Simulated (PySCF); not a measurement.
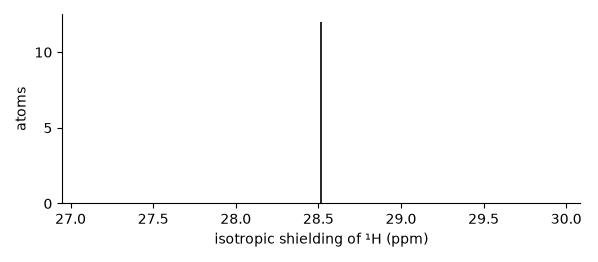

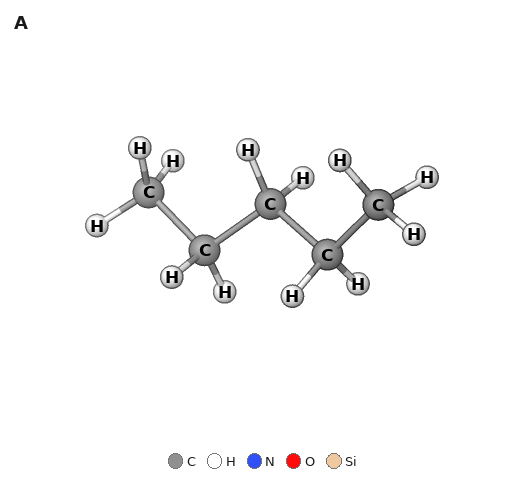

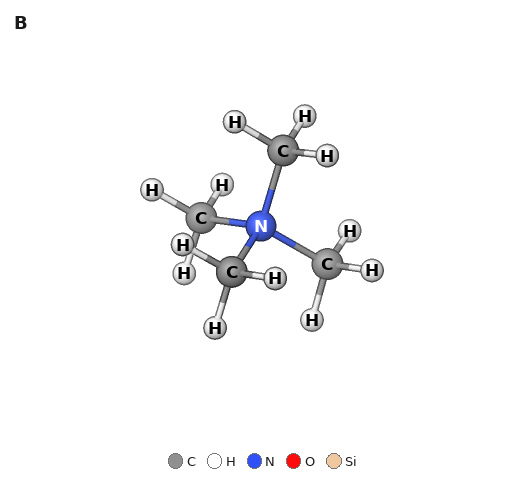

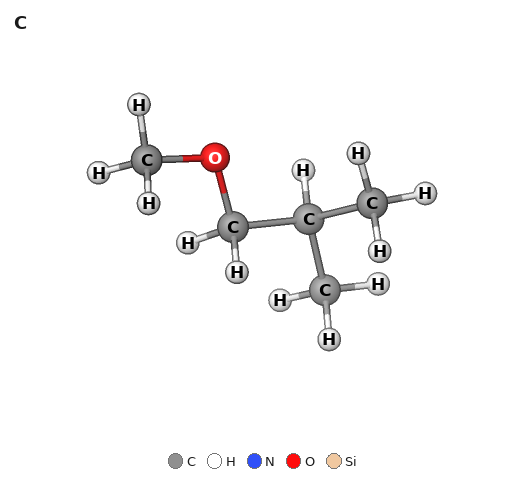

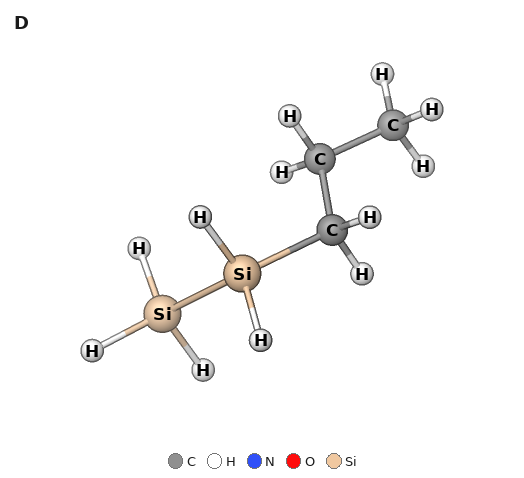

The sticks are computed shieldings of one of the molecules, for one fixed geometry (GFN2-xTB) with near-equal lines merged to their mean. Low shielding means a high chemical shift. Method: GIAO PBE0/pcSseg-1 NMR shielding, non-relativistic, gas phase (PySCF 2.14.0).

Match the spectrum to a structure.

B, `C[N+](C)(C)C`. Its 12 H atoms give lines at 28.52 (12 atoms) ppm.

Cost: 4 timed runs behind this (PBE0/pcSseg-1 NMR shielding; inputs of 17 to 18 atoms) took 12 to 18 s of wall time each, on one thread (processor not recorded).
